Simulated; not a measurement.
# What a change does: single-point calculation on SiH6SO2

System: SiH6SO2.
Method of run 1: RKS SPW92 (LDA)/def2-TZVPP.

The geometry comes from this level: PBE0-D4/def2-TZVP. Text and figures count atoms from 1; the logs count them from 0 in places.

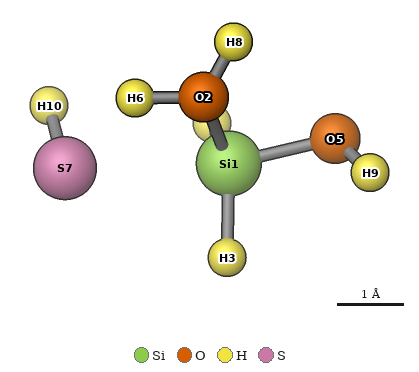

**Figure 1.** The structure as given in the input (ball-and-stick view, seen at a tilt; atoms are numbered from 1 in the order of the input).

### The input, run 1
```yaml
crystal:
  periodic: [false, false, false]
  atoms:
    - {symbol: Si, position_ang: [-0.497640, 0.433148, -0.030550]}
    - {symbol: O, position_ang: [0.772481, -0.623226, 0.769107]}
    - {symbol: H, position_ang: [-0.191859, 1.866428, 0.150762]}
    - {symbol: H, position_ang: [-1.262974, -0.174422, -1.132798]}
    - {symbol: O, position_ang: [-1.612013, 0.121924, 1.181965]}
    - {symbol: H, position_ang: [1.429889, -0.653346, -0.060117]}
    - {symbol: S, position_ang: [1.470378, 0.388376, -1.612518]}
    - {symbol: H, position_ang: [0.470958, -1.449110, 1.169268]}
    - {symbol: H, position_ang: [-1.547163, 0.657986, 1.974017]}
    - {symbol: H, position_ang: [0.967943, -0.567658, -2.409135]}
basis:
  gaussian: {orbitals: def2-TZVPP}
hamiltonian: {xc: lda}
```

Command:
```bash
dft run in.yaml --threads 4 --pin off --events-out ev --progress --plain --max-ram 9574MiB
```

Hardware: 4 threads of Arm Neoverse V1, 23 GiB of memory available, shared host.

### Output (run 1)
```
Functional definition: SPW92
  exchange = slater_x
  correlation = pw_c
1228 factors; their error is unknown
mean field evaluation 1: about -22799.3718 eV, gradient 8.0e1 eV
mean field evaluation 2: about -22754.3911 eV, gradient 1.7e2 eV
mean field evaluation 4: about -22809.3989 eV, gradient 1.5e1 eV
mean field evaluation 8: about -22809.7840 eV, gradient 1.5e-1 eV
mean field evaluation 16: about -22809.7608 eV, gradient 1.6e-4 eV
mean field -22809.76075230 eV, -838.2432466360 hartree, gradient 7.6e-5 eV, S^2 0.000000; 0 other end points of the search recorded, 0 dependent functions left out
reference -22809.76078878 eV, -838.2432479765 hartree; 26, 26 occupied and 204, 204 virtual orbitals, 1228 factors
Total energy: -22809.76078878 eV, -838.2432479765 hartree
```

For run 2 the input was changed thus:
```diff
-    - {symbol: Si, position_ang: [-0.497640, 0.433148, -0.030550]}
-    - {symbol: O, position_ang: [0.772481, -0.623226, 0.769107]}
-    - {symbol: H, position_ang: [-0.191859, 1.866428, 0.150762]}
-    - {symbol: H, position_ang: [-1.262974, -0.174422, -1.132798]}
-    - {symbol: O, position_ang: [-1.612013, 0.121924, 1.181965]}
-    - {symbol: H, position_ang: [1.429889, -0.653346, -0.060117]}
-    - {symbol: S, position_ang: [1.470378, 0.388376, -1.612518]}
-    - {symbol: H, position_ang: [0.470958, -1.449110, 1.169268]}
-    - {symbol: H, position_ang: [-1.547163, 0.657986, 1.974017]}
-    - {symbol: H, position_ang: [0.967943, -0.567658, -2.409135]}
+    - {symbol: Si, position_ang: [-1.243699, 0.006606, 0.180095]}
+    - {symbol: O, position_ang: [-0.534892, -1.457323, -0.108228]}
+    - {symbol: H, position_ang: [-1.249833, 0.646107, -1.157413]}
+    - {symbol: H, position_ang: [-2.606164, -0.162973, 0.735454]}
+    - {symbol: O, position_ang: [-0.438723, 0.902782, 1.284965]}
+    - {symbol: H, position_ang: [1.723986, -0.578004, -0.604600]}
+    - {symbol: S, position_ang: [2.467575, 0.529758, -0.427689]}
+    - {symbol: H, position_ang: [-0.573187, -2.106282, 0.596530]}
+    - {symbol: H, position_ang: [0.471480, 1.119029, 1.042740]}
+    - {symbol: H, position_ang: [1.983459, 1.100399, -1.541857]}
```

Predict how the results change.

With the same method and basis, run 2 lies 21.4 kcal/mol lower.

### Output (run 2)
```
Functional definition: SPW92
  exchange = slater_x
  correlation = pw_c
1228 factors; their error is unknown
mean field evaluation 1: about -22799.2588 eV, gradient 8.4e1 eV
mean field evaluation 2: about -22748.7189 eV, gradient 1.8e2 eV
mean field evaluation 4: about -22810.5347 eV, gradient 9.3e0 eV
mean field evaluation 8: about -22810.7079 eV, gradient 2.7e-1 eV
mean field evaluation 16: about -22810.6878 eV, gradient 2.1e-4 eV
mean field -22810.68783175 eV, -838.2773161771 hartree, gradient 6.2e-5 eV, S^2 0.000000; 0 other end points of the search recorded, 0 dependent functions left out
reference -22810.68786967 eV, -838.2773175707 hartree; 26, 26 occupied and 204, 204 virtual orbitals, 1228 factors
Total energy: -22810.68786967 eV, -838.2773175707 hartree
```

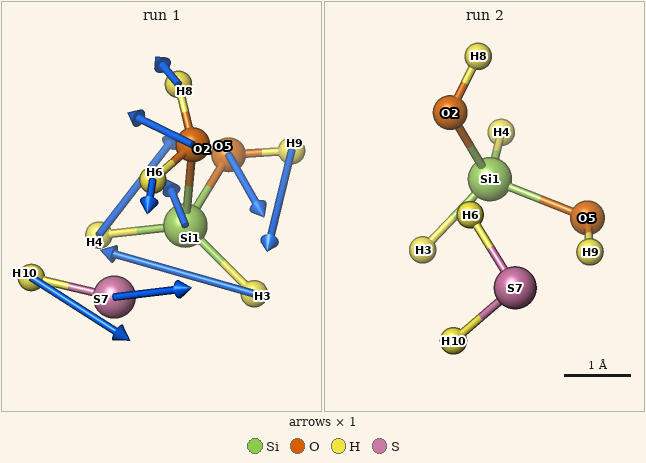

**Figure 2.** The two input geometries at one scale (ball-and-stick view, seen at a tilt). The blue arrows on the first give the shifts of the atoms after the best rigid fit, at true length. H3 moves most after the best rigid fit: 2.58 Å. By element the largest moves are H 2.58 Å, S 1.40 Å, O 1.40 Å, Si 1.00 Å. Among the contacts that change: O2–H6 1.059 → 2.474 Å, H6–S7 1.870 → 1.346 Å, Si1–O2 1.835 → 1.652 Å, Si1–O5 1.676 → 1.635 Å.

### The two runs side by side

```csv
quantity,run 1,run 2
outcome,converged,converged
total energy (hartree),−838.243248,−838.277318
basis functions,230,230
wall time (shared host),1.1 s,1.1 s
```
